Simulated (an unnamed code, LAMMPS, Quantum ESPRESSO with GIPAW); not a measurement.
# Si4B6Ca2O19: predicting 43Ca and 17O parameters site by site

The model is a borosilicate glass of 31 atoms, Si4B6Ca2O19, relaxed by DFT.

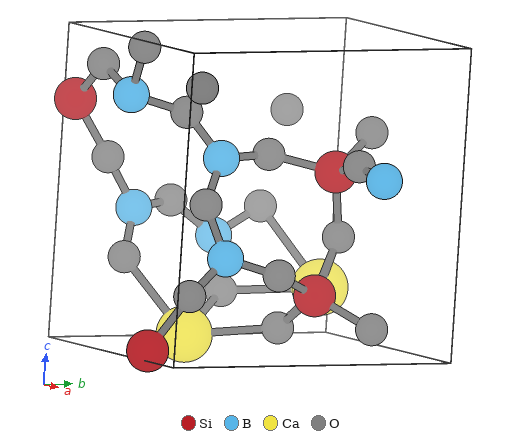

The relaxed model (silicon red, boron blue, calcium yellow, oxygen grey). Bonds to atoms that aren't drawn are left out.

| atom | surroundings | further | mean bond (Å) | bridge angle (°) |
| --- | --- | --- | --- | --- |
| Ca11 | Ca[6] | - | 2.443 | - |
| Ca12 | Ca[7] | - | 2.514 | - |
| O13 | non-bridging Si-O | near 2 Ca | 1.588 | - |
| O14 | non-bridging B-O | near 2 Ca | 1.345 | - |
| O15 | bridging B-O-B | - | 1.377 | 137 |
| O16 | bridging Si-O-Si | near 1 Ca | 1.670 | 126 |
| O17 | bridging B-O-Si | near 2 Ca | 1.573 | 141 |
| O18 | bridging B-O-B | - | 1.395 | 130 |
| O19 | bridging B-O-Si | - | 1.500 | 161 |
| O20 | bridging Si-O-Si | - | 1.640 | 125 |
| O21 | bridging B-O-Si | - | 1.506 | 120 |
| O22 | bridging B-O-Si | - | 1.495 | 156 |
| O23 | bridging B-O-B | near 1 Ca | 1.423 | 139 |
| O24 | bridging B-O-Si | - | 1.503 | 140 |
| O25 | bridging Si-O-Si | - | 1.642 | 142 |
| O26 | bridging B-O-Si | - | 1.491 | 160 |
| O27 | bridging B-O-Si | - | 1.507 | 142 |
| O28 | bridging B-O-Si | near 2 Ca | 1.610 | 122 |
| O29 | non-bridging B-O | near 2 Ca | 1.329 | - |
| O30 | bridging B-O-Si | - | 1.499 | 174 |
| O31 | bridging B-O-B | near 1 Ca | 1.402 | 125 |

Estimate the calculated NMR parameters of the sites listed (PBE; shieldings by GIPAW, field gradients by a separate PAW run).

σ_iso holds no macroscopic shape term. C_Q is for 43Ca and 17O.

| atom | σ_iso (ppm) | span (ppm) | C_Q (MHz) | η_Q |
| --- | --- | --- | --- | --- |
| Ca11 | 1075 | 110 | -6.41 | 0.32 |
| Ca12 | 1111 | 116 | 5.50 | 0.36 |
| O13 | 116.0 | 81.7 | -2.65 | 0.64 |
| O14 | 88.7 | 143.4 | 3.99 | 0.63 |
| O15 | 155.4 | 207.3 | -6.48 | 0.73 |
| O16 | 182.7 | 64.5 | -4.93 | 0.76 |
| O17 | 183.1 | 66.1 | -6.40 | 0.47 |
| O18 | 153.0 | 158.8 | -5.95 | 0.62 |
| O19 | 216.9 | 58.6 | -7.66 | 0.08 |
| O20 | 192.7 | 64.6 | -5.35 | 0.53 |
| O21 | 166.1 | 140.0 | 6.21 | 0.82 |
| O22 | 177.7 | 129.8 | -6.95 | 0.66 |
| O23 | 138.0 | 133.2 | -6.20 | 0.07 |
| O24 | 170.0 | 151.5 | -6.32 | 0.75 |
| O25 | 207.0 | 82.5 | -6.30 | 0.14 |
| O26 | 171.9 | 129.1 | -6.72 | 0.54 |
| O27 | 186.0 | 112.4 | -6.56 | 0.43 |
| O28 | 166.7 | 45.5 | -5.36 | 0.56 |
| O29 | 50.7 | 205.1 | 3.37 | 0.71 |
| O30 | 191.8 | 97.8 | -7.24 | 0.48 |
| O31 | 146.6 | 71.5 | -5.64 | 0.74 |

Non-bridging oxygens have smaller couplings than bridging ones (mean P_Q 3.6 against 6.6 MHz), as their bonds to the modifiers are more ionic. The shares of structural units belong to this one small cell, cooled at 20 K/ps, and are not those of a real glass; strain and the lack of motion tend to raise C_Q of tetrahedral and modifier sites. In tests on four oxide crystals this set-up gave field gradients 4 to 9 % above those of a second PAW code at oxygen, and 6 % below at Al in corundum. Semilocal functionals place the empty d states of Ca too low, which deshields neighbouring O and F too much. The k mesh (2×2×2, shifted) is coarse and was not converged for this cell.

Measured cost of this study's runs, whether or not they are used above (PBE, Ca2Si4B6O19, 31 atoms, k-mesh 2×2×2), on shared hosts:

| program | run | cutoff | hardware | wall time |
| --- | --- | --- | --- | --- |
| unnamed code | SCF and fields at the nuclei | 420 eV | 4 threads of Arm Neoverse V1 | 14 s |

Each time is that of one step. Some steps read the files of earlier runs, which need not all be listed here.

[Hosts, paths, dates, database ids (printed as entryN), source tags and the programs' standing remarks are cut or masked in the printed files.]

[Where a shifted k mesh is named, it is that of the shielding runs; field gradients and relaxations by the unnamed code can have run on the unshifted mesh.]

[This study's Quantum ESPRESSO runs used a patched development version (8.0dev).]
